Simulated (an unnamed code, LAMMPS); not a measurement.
# Molecular dynamics of a frame of liquid (Rb,Cs)Cl from 1000 K, run at 300 K (84 atoms), part 2 of 3

Aim: follow a frame of liquid (Rb,Cs)Cl from 1000 K, run at 300 K (84 atoms) for a short time with forces from DFT, then look at structure and electrons in the last frame.

unnamed code; Kohn-Sham DFT, PBE, PAW (set soft_2), plane waves.

The cell: 25 Rb, 17 Cs and 42 Cl. The network of bonds at the start is that of the classical potential that made the cell. The cell was made at 1000 K but the dynamics is set to 300 K: the trajectory isn't one at 1000 K. The ion parameters were fitted for water, not for melts. Only the Γ point is sampled, in a cell whose shortest periodic width is 16 Å.

So far: Starting point; How the cell was made; Dynamics started at 300 K.

## Step 3: Dynamics started at 300 K (continued)

The trajectory, sampled:

| time (fs) | T (K) | potential (meV/atom) | conserved (meV/atom) |
| --- | --- | --- | --- |
| 0.0 | 300 | 0.0 | 0.00 |
| 8.0 | 315 | -1.9 | 0.00 |
| 14.0 | 330 | -3.8 | 0.00 |
| 22.0 | 350 | -6.4 | -0.01 |
| 28.0 | 364 | -8.2 | -0.01 |
| 36.0 | 379 | -10.1 | -0.01 |
| 44.0 | 392 | -11.8 | 0.00 |
| 50.0 | 403 | -13.1 | 0.00 |
| 58.0 | 420 | -15.3 | 0.00 |
| 64.0 | 437 | -17.5 | 0.00 |
| 72.0 | 463 | -20.9 | 0.00 |
| 80.0 | 491 | -24.4 | -0.01 |
| 86.0 | 510 | -26.9 | -0.01 |
| 94.0 | 530 | -29.4 | -0.01 |
| 100.0 | 540 | -30.6 | -0.01 |
| 108.0 | 546 | -31.5 | -0.01 |

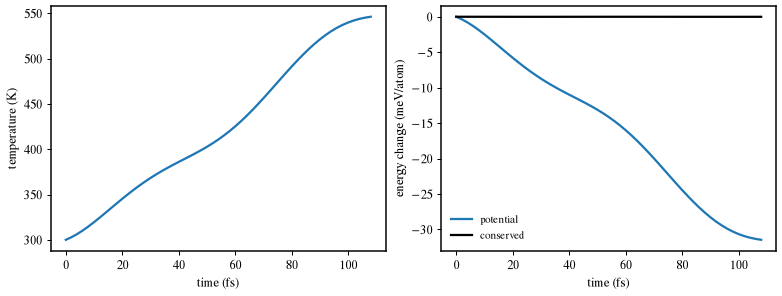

Temperature and energies against time.

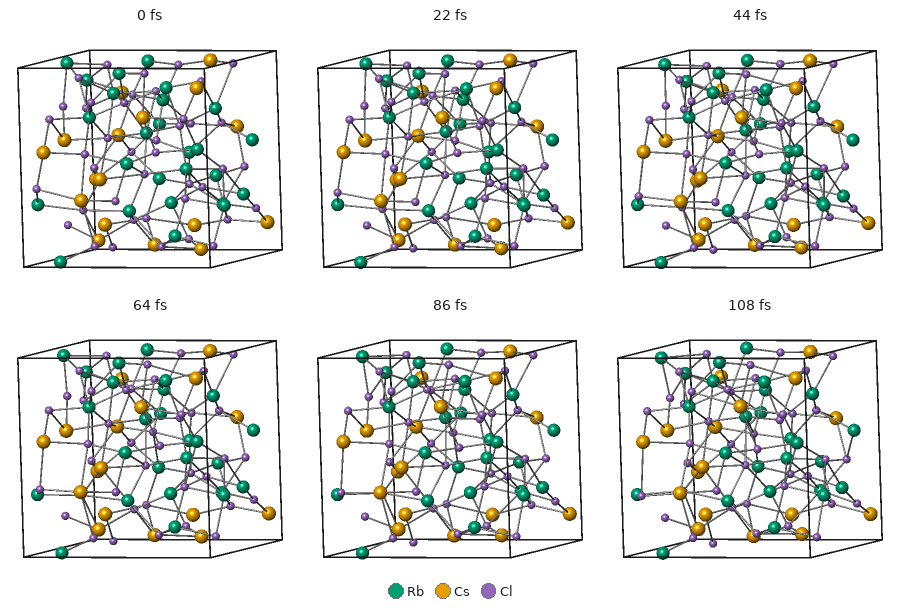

6 frames of the run.

Mean square displacement from the first frame to the last: Rb 0.13 Å², Cs 0.073 Å², Cl 0.23 Å².

Table of mean square displacement by time lag:

| time lag (fs) | Cl (Å²) | Cs (Å²) | Rb (Å²) |
| --- | --- | --- | --- |
| 2.0 | 1.1e-4 | 3.0e-5 | 5.6e-5 |
| 8.0 | 0.00178 | 4.7e-4 | 9.0e-4 |
| 12.0 | 0.00400 | 0.00106 | 0.00201 |
| 18.0 | 0.00894 | 0.00237 | 0.00451 |
| 24.0 | 0.0158 | 0.00419 | 0.00798 |
| 30.0 | 0.0243 | 0.00651 | 0.0124 |
| 36.0 | 0.0345 | 0.00930 | 0.0177 |
| 42.0 | 0.0462 | 0.0126 | 0.0239 |
| 46.0 | 0.0547 | 0.0150 | 0.0285 |
| 54.0 | 0.0732 | 0.0204 | 0.0388 |

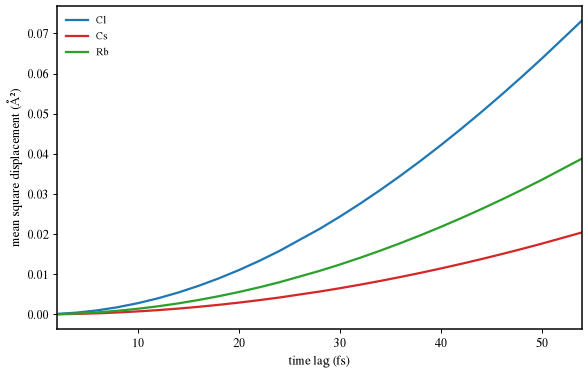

Mean square displacement against time lag.

Over the second half of 108 fs the temperature averages 488 K, rising from about 426 to 541 K (means over the first and last quarter of that half). The conserved energy stays within 0.0089 meV/atom, peak to peak. From first frame to last Cl has the largest mean square displacement, 0.23 Å² at the end; the farthest move is 1.37 Å. The mean temperature of 488 K lies well off the 300 K of the input: without a thermostat, the energy that the start releases heats the cell. The count of bonds goes from 202 in the first frame to 211 in the last, by one set of cutoffs: 3 pairs passed out of them and 12 came within. The run spans 0.11 ps, too short for its means to be equilibrium values.

## Step 4: Local order late in the run

The g(r) is a mean over the second half; what follows it is taken at the last frame.

Density 2.58 g/cm³, 45.07 Å³ an atom.

Mean of 15 frames. Pair distribution functions g(r), in bins of 0.2 Å:

```csv
r (Å),total,Cl-Cl,Cl-Rb,Cl-Cs,Rb-Rb,Rb-Cs,Cs-Cs
2.80,0.07,0.00,0.20,0.07,0.00,0.00,0.00
3.00,0.82,0.00,2.38,0.57,0.00,0.00,0.00
3.20,2.47,0.00,5.81,3.66,0.00,0.00,0.00
3.40,2.24,0.00,3.96,5.22,0.00,0.00,0.00
3.60,1.20,0.23,2.23,2.31,0.00,0.04,0.10
3.80,0.81,0.27,1.16,1.26,0.30,0.62,1.14
4.00,0.70,0.51,0.52,1.05,1.21,0.56,0.84
4.20,0.93,1.63,0.37,0.47,1.37,1.53,0.27
4.40,1.04,2.06,0.32,0.38,1.44,1.64,0.82
4.60,1.14,1.55,0.23,0.56,1.76,2.81,1.67
4.80,1.25,1.90,0.16,0.67,2.33,2.35,2.34
5.00,1.18,2.09,0.33,0.49,2.04,1.69,1.92
5.20,1.03,1.47,0.47,0.75,1.82,1.30,1.16
5.40,0.83,1.25,0.63,0.60,0.95,0.56,1.37
5.60,0.92,1.32,0.68,0.93,0.90,0.78,0.63
5.80,0.79,0.78,0.67,0.65,0.97,1.17,0.91
6.00,0.74,0.80,0.72,0.53,0.34,0.98,1.73
6.20,0.82,1.02,0.74,0.68,0.68,0.72,1.44
6.40,0.94,0.84,0.96,0.81,0.98,1.24,1.09
6.60,1.11,1.01,1.33,0.90,1.36,1.25,0.22
6.80,1.19,0.90,1.75,1.23,0.80,0.92,0.36
7.00,1.09,0.57,1.51,1.48,0.76,0.82,0.71
7.20,1.15,0.63,1.66,1.71,0.30,0.77,0.74
7.40,1.06,0.52,1.46,1.65,0.64,0.46,1.16
7.60,1.02,0.60,1.27,1.42,1.07,0.65,0.93
```

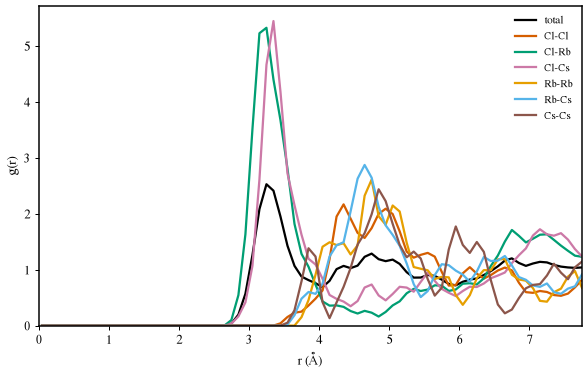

Pair distribution functions, lightly smoothed.

Bonds by pair of elements; cutoffs follow the first minimum of g(r), held within bounds set by covalent radii, and pairs that aren't listed don't count as bonded:

```
pair A-B  cutoff (Å)  bonds  mean length (Å)  spread (Å)  shortest (Å)  B about A  A about B
   Cl-Rb        4.13    129             3.39        0.26          2.84       3.07       5.16
   Cl-Cs        4.23     82             3.50        0.27          2.99       1.95       4.82
```

How many atoms have how many bonded neighbours:

```
element  mean  3  4   5  6  7
     Cl  5.02  1  5  28  8  0
     Cs  4.82  1  5   8  2  1
     Rb  5.16  0  3  15  7  0
```

Bond angles, per cent of each kind in bins of 5°:

| angle (°) | Cl-Rb-Cl | Cs-Cl-Rb | Cl-Cs-Cl | Rb-Cl-Rb | Cs-Cl-Cs |
| --- | --- | --- | --- | --- | --- |
| 55–60 | 0.0 | 0.0 | 0.6 | 0.0 | 0.0 |
| 60–65 | 0.0 | 1.0 | 1.2 | 0.0 | 1.5 |
| 65–70 | 1.5 | 2.4 | 1.8 | 1.3 | 4.5 |
| 70–75 | 6.2 | 7.7 | 4.3 | 6.3 | 1.5 |
| 75–80 | 7.3 | 10.0 | 11.6 | 8.9 | 9.1 |
| 80–85 | 11.4 | 10.5 | 7.9 | 11.4 | 10.6 |
| 85–90 | 11.0 | 11.5 | 13.4 | 15.2 | 9.1 |
| 90–95 | 11.4 | 7.7 | 11.0 | 9.5 | 9.1 |
| 95–100 | 9.2 | 3.8 | 6.1 | 7.0 | 10.6 |
| 100–105 | 7.3 | 8.6 | 4.3 | 5.1 | 3.0 |
| 105–110 | 3.7 | 3.4 | 2.4 | 3.8 | 3.0 |
| 110–115 | 2.6 | 2.9 | 3.0 | 5.7 | 3.0 |
| 115–120 | 1.5 | 1.9 | 4.3 | 2.5 | 6.1 |
| 120–125 | 2.2 | 1.9 | 2.4 | 1.9 | 1.5 |
| 125–130 | 3.7 | 2.9 | 0.6 | 1.9 | 3.0 |
| 130–135 | 1.8 | 4.3 | 5.5 | 0.6 | 6.1 |
| 135–140 | 2.2 | 2.9 | 2.4 | 0.6 | 1.5 |
| 140–145 | 2.2 | 1.9 | 3.0 | 5.7 | 3.0 |
| 145–150 | 2.9 | 0.5 | 5.5 | 1.3 | 4.5 |
| 150–155 | 2.2 | 2.9 | 1.2 | 2.5 | 4.5 |
| 155–160 | 2.6 | 3.4 | 2.4 | 1.9 | 3.0 |
| 160–165 | 1.1 | 3.8 | 1.8 | 2.5 | 1.5 |
| 165–170 | 3.3 | 1.4 | 1.8 | 4.4 | 0.0 |
| 170–175 | 2.6 | 1.4 | 1.2 | 0.0 | 0.0 |
| 175–180 | 0.4 | 1.4 | 0.0 | 0.0 | 0.0 |

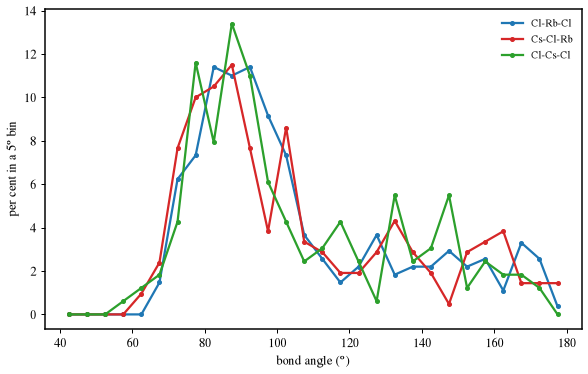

Distributions of the most common bond angles.

Bond angles (no mean is given where the spread exceeds 20°):

| angle | count | mean (°) | spread (°) |
| --- | --- | --- | --- |
| Cl-Rb-Cl | 273 | - | - |
| Cs-Cl-Rb | 209 | - | - |
| Cl-Cs-Cl | 164 | - | - |
| Rb-Cl-Rb | 158 | - | - |
| Cs-Cl-Cs | 66 | - | - |

Bond length by coordination (bonds to H left out):

| element | coordination | atoms | mean bond length (Å) |
| --- | --- | --- | --- |
| Cl | 3 | 1 | 3.22 |
| Cl | 4 | 5 | 3.29 |
| Cl | 5 | 28 | 3.42 |
| Cl | 6 | 8 | 3.55 |
| Cs | 3 | 1 | 3.25 |
| Cs | 4 | 5 | 3.45 |
| Cs | 5 | 8 | 3.51 |
| Cs | 6 | 2 | 3.57 |
| Cs | 7 | 1 | 3.62 |
| Rb | 4 | 3 | 3.34 |
| Rb | 5 | 15 | 3.37 |
| Rb | 6 | 7 | 3.43 |

First main peaks of g(r), for some of the pairs, lie near 3.2 Å (Cl-Rb), 3.3 Å (Cl-Cs), 4.7 Å (Rb-Rb) and 4.7 Å (Rb-Cs). With the cutoffs above, 67 % of Cl atoms have 5, 47 % of Cs atoms have 5 and 60 % of Rb atoms have 5 bonded neighbours.

The run (unnamed code, dynamics of 54 steps, PBE, Cs17Rb25Cl42, 84 atoms, k-mesh 1×1×1, cutoff 420 eV) took 20 min on 4 threads of AMD EPYC 7R43 (Zen 3), shared host.

[end of part 2 of 3]

[Logs are printed without paths, hosts, clocks, repeated set-up lines and the standing remarks that a program may print on its own settings, such as how far it seeks lower states.]

[Hosts, paths, dates, database ids (printed as entryN), source tags and the programs' standing remarks are cut or masked in the printed files.]
